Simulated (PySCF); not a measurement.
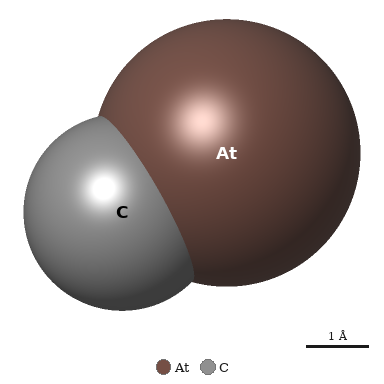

A diatomic species, drawn at its LC-wPBE/cc-pVDZ(-PP) bond length. The species has charge +1 and is a spin singlet. Program: PySCF 2.14.0; At cc-pVDZ-PP with ECP60, C cc-pVDZ; scalar-relativistic core potentials.

Give the equilibrium distance, the harmonic wavenumber and the dissociation energy to ground-configuration atoms with CCSD/cc-pVDZ(-PP); HF/cc-pVDZ(-PP); LC-wPBE/cc-pVDZ(-PP); M06/def2-SVPD; PBE/def2-SVPD; PBE0/cc-pVDZ(-PP); r2SCAN/def2-SVPD; revPBE/cc-pVDZ(-PP).

The species is CAt⁺.

| level | r_e (Å) | ω_e (cm⁻¹) | D_e (eV) |
| --- | --- | --- | --- |
| CCSD/cc-pVDZ(-PP) | 2.019 | 761 | 3.39 |
| HF/cc-pVDZ(-PP) | 1.999 | 791 | 0.84 |
| LC-wPBE/cc-pVDZ(-PP) | 1.968 | 845 | 3.39 |
| M06/def2-SVPD | 2.017 | 758 | 4.44 |
| PBE/def2-SVPD | 2.037 | 730 | 4.94 |
| PBE0/cc-pVDZ(-PP) | 2.008 | 780 | 4.16 |
| r2SCAN/def2-SVPD | 2.025 | 752 | 4.17 |
| revPBE/cc-pVDZ(-PP) | 2.044 | 723 | 4.68 |

The run warned: large T1 diagnostic.
